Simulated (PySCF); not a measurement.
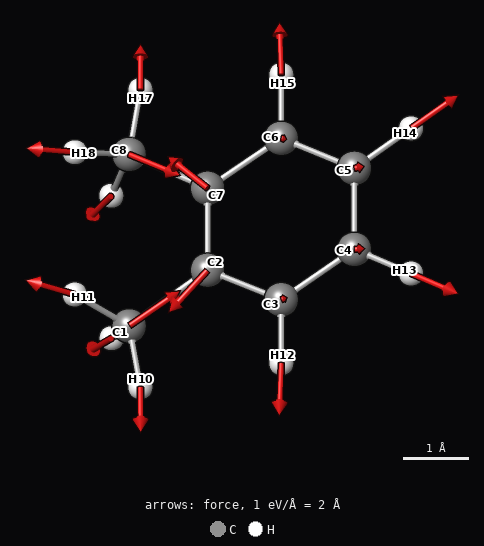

Starting geometry of C8H10 with the computed forces as red arrows. A ball-and-stick model, seen at a tilt.

The start comes from GFN2-xTB.

Level of theory: PBE0-D3(BJ)/def2-SVP geometry optimisation, gas phase in PySCF. 

### Is this structure relaxed? If not, where do the atoms go?

It isn't relaxed: the largest force vector, on C atoms, is 0.49 eV/Å. The final displacements follow the starting forces only in part (cosine between the two patterns 0.63). The largest moves after the best rigid fit, 0.032 Å, are those of H atoms. By element the largest moves are H 0.032 Å, C 0.021 Å. Some distances before and after: C–H 1.090 → 1.102 Å, C–C 1.398 → 1.411 Å, C–C 1.384 → 1.394 Å. Over 4 geometry steps the energy falls by 0.048 eV.

The PBE0-D3(BJ)/def2-SVP geometry optimisation behind this (18 atoms in its input) took 76 s on one thread (processor not recorded).
